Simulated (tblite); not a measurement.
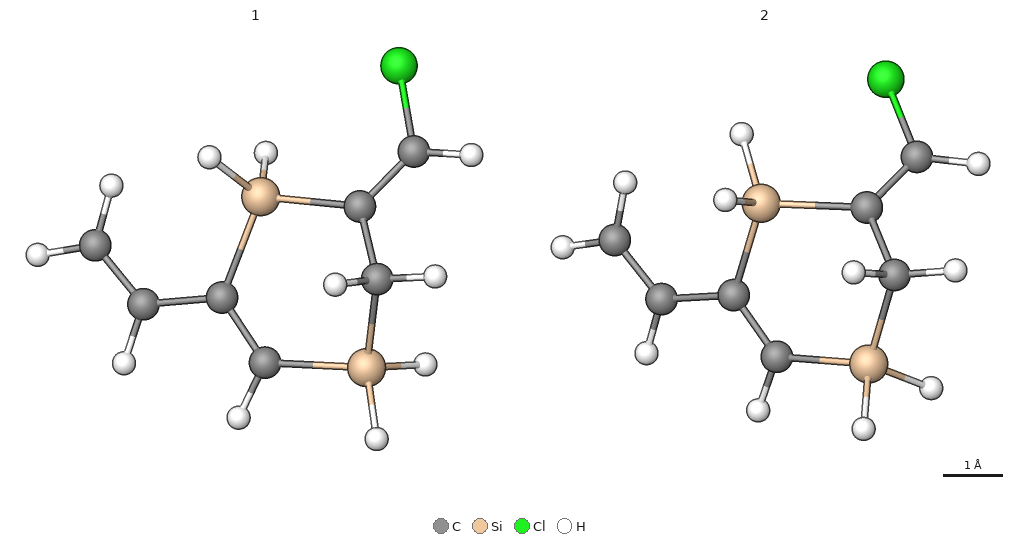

Two geometries of C7H11ClSi2, drawn at one scale. One is the start of a relaxation, the other its converged end. A ball-and-stick model, seen at a tilt.

Method: GFN2-xTB geometry optimisation, gas phase in tblite. 

Question: Which geometry has the lower energy?

Answer: Structure 1 is the relaxed one. The energy falls by 48.7 kJ/mol in 152 geometry steps. The largest moves after the best rigid fit, 1.12 Å, are those of H atoms. Largest moves by element: H 1.12 Å, Cl 0.72 Å, Si 0.49 Å, C 0.46 Å. Among the contacts that change: Si–Si 3.323 → 3.475 Å, C–Si 1.851 → 1.907 Å, C–Si 1.837 → 1.890 Å, C–C 1.295 → 1.346 Å. Among the angles between lasting bonds that change: C–Si–C 114.2° → 105.7°, Cl–C–H 120.0° → 112.7°, C–C–H 102.5° → 108.9°. Groups turn about C–Si by about 35°, C–Si by about 30°, C–Si by about 25°.

Cost: the GFN2-xTB geometry optimisation behind this (21 atoms in its input) took 3.1 s of wall time on one thread of Arm Neoverse N1, with a peak memory of 0.18 GiB. The host was shared, so the time is rough.
